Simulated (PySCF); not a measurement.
# C₅H₅ClNS (charge −1): NMR shielding calculation

The run: NMR shielding calculation of C₅H₅ClNS, charge −1, SMILES C=C(Cl)[C@@H](C#N)C[S-]. Method and program: GIAO PBE0/pcSseg-1 NMR shielding, non-relativistic, gas phase (PySCF 2.14.0).

The geometry comes from this level: GFN2-xTB. Figures and captions count atoms from 1; the log counts them from 0 in places.

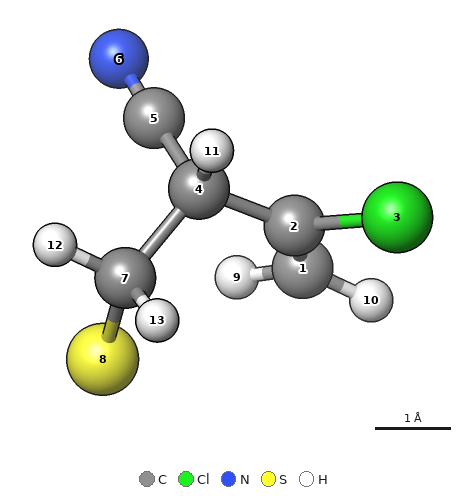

Fig. 1: The structure (ball-and-stick view, seen at a tilt; atoms are numbered from 1 in the order of the input). Bond lengths as drawn: C–C 1.32 to 1.58 Å, C–Cl 1.75 Å, C–H 1.08 to 1.10 Å, C–N 1.15 Å and C–S 1.78 Å.

The input:
```
{"job": {"xc": "PBE0", "basis": "pcSseg-1", "kind": "nmr", "pop": false}, "charge": -1, "multiplicity": 1}
C      1.482628    -0.687206    -0.810203
C      1.012653    -0.360034     0.384546
Cl     1.747661    -0.999962     1.838846
C     -0.205628     0.468511     0.604771
C     -0.069374     1.731846    -0.065580
N      0.041344     2.764647    -0.552103
C     -1.500679    -0.285532     0.102500
S     -1.444449    -0.889885    -1.571123
H      0.962275    -0.342181    -1.686991
H      2.309263    -1.365229    -0.937962
H     -0.345846     0.678624     1.674787
H     -2.336295     0.414907     0.212860
H     -1.657941    -1.128019     0.787926
```

The first line tells a small driver script what to run in PySCF; the rest is the geometry in Å.

Launch command:
```bash
OMP_NUM_THREADS=1 python <driver script> task.json out
```

What the program printed:
```
coarse grid: 12840 points
cycle   1  E = -1105.8579441616  dE =  1.044e+00  |g| = 6.324e-01  |ddm| = 3.554e+00
cycle   2  E = -1105.5537024342  dE =  3.042e-01  |g| = 1.262e+00  |ddm| = 3.401e+00
cycle   3  E = -1105.9680672890  dE = -4.144e-01  |g| = 2.009e-01  |ddm| = 2.549e+00
cycle   4  E = -1105.9770815237  dE = -9.014e-03  |g| = 7.658e-02  |ddm| = 2.722e-01
cycle   5  E = -1105.9781851683  dE = -1.104e-03  |g| = 3.351e-02  |ddm| = 1.107e-01
cycle   6  E = -1105.9784457231  dE = -2.606e-04  |g| = 9.697e-03  |ddm| = 4.800e-02
cycle   7  E = -1105.9784667689  dE = -2.105e-05  |g| = 2.128e-03  |ddm| = 1.031e-02
cycle   8  E = -1105.9784678089  dE = -1.040e-06  |g| = 4.076e-04  |ddm| = 3.136e-03
final grid: 117384 points
cycle   9  E = -1106.0278383612  dE = -2.968e-05  |g| = 7.899e-03  |ddm| = 2.967e-02
cycle  10  E = -1106.0278245206  dE =  1.384e-05  |g| = 1.040e-02  |ddm| = 2.328e-02
cycle  11  E = -1106.0278530712  dE = -2.855e-05  |g| = 1.726e-03  |ddm| = 1.624e-02
cycle  12  E = -1106.0278536466  dE = -5.754e-07  |g| = 7.461e-04  |ddm| = 2.347e-03
cycle  13  E = -1106.0278537670  dE = -1.204e-07  |g| = 1.537e-04  |ddm| = 6.208e-04
cycle  14  E = -1106.0278537711  dE = -4.136e-09  |g| = 7.061e-05  |ddm| = 1.608e-04
cycle  15  E = -1106.0278537723  dE = -1.147e-09  |g| = 1.292e-05  |ddm| = 7.095e-05
cycle  16  E = -1106.0278537723  dE = -4.366e-11  |g| = 4.270e-06  |ddm| = 2.746e-05
```

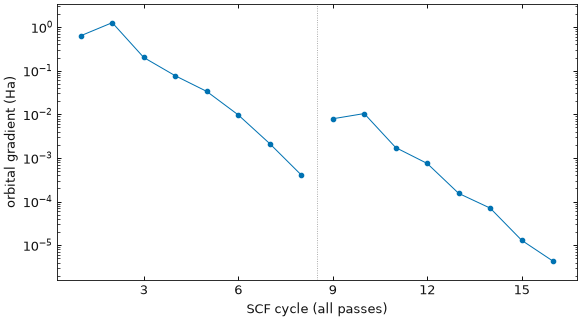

Fig. 2: Convergence of the self-consistent field: orbital gradient against the SCF cycle. The dotted line marks the change from a coarse to the final integration grid. The first 8 cycles use a coarse grid, the final grid takes over at cycle 9, and the field converges after 16 cycles in all.

```
converged SCF energy = -1106.0278537723

GIAO shielding tensors (ppm)
atom      isotropic    diamagn.    paramagn.     s11        s22        s33       span
  0 C       66.291     251.177    -184.887    -28.367     66.328    160.912    189.279
  1 C       54.966     255.002    -200.037    -35.954     94.622    106.230    142.184
  2 Cl     716.539    1146.814    -430.275    489.292    609.475   1050.849    561.557
  3 C      143.414     245.399    -101.985    127.998    138.889    163.355     35.357
  4 C       57.458     259.217    -201.759    -64.436    -57.204    294.015    358.450
  5 N      -10.024     342.241    -352.265   -179.892   -152.636    302.455    482.347
  6 C      141.188     241.096     -99.908    112.943    152.313    158.310     45.367
  7 S      652.548    1056.779    -404.232    499.356    630.483    827.804    328.448
  8 H       23.019      29.553      -6.534     15.041     23.877     30.139     15.099
  9 H       26.525      29.529      -3.004     24.292     24.556     30.729      6.437
 10 H       28.313      29.513      -1.200     24.821     27.518     32.601      7.780
 11 H       27.679      28.863      -1.184     20.743     28.049     34.245     13.502
 12 H       28.560      28.828      -0.268     20.579     27.872     37.229     16.649
```

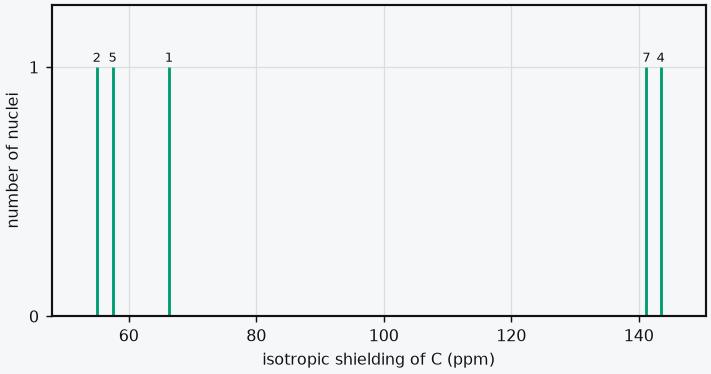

Fig. 3: Isotropic shieldings of the carbon nuclei in this fixed geometry, labelled by atom number; shielding grows to the right, so chemical shift grows to the left. The least shielded is C2 (55.0 ppm), the most shielded C4 (143.4 ppm).

Key numbers:

| quantity | value |
| --- | --- |
| outcome | converged |
| total energy | −1106.027854 hartree |
| HOMO | −0.37 eV |
| LUMO | 3.61 eV |
| isotropic shielding, C | 55.0 to 143.4 ppm |
| isotropic shielding, Cl | 716.5 ppm |
| isotropic shielding, N | −10.0 ppm |
| isotropic shielding, S | 652.5 ppm |
| isotropic shielding, H | 23.0 to 28.6 ppm |
| hardware | 1 CPU thread, shared host |
| wall time | 54 s |
| peak memory | 0.82 GiB |

Hardware: one thread of Intel Xeon at 2.5 GHz. The machine was shared with other jobs.
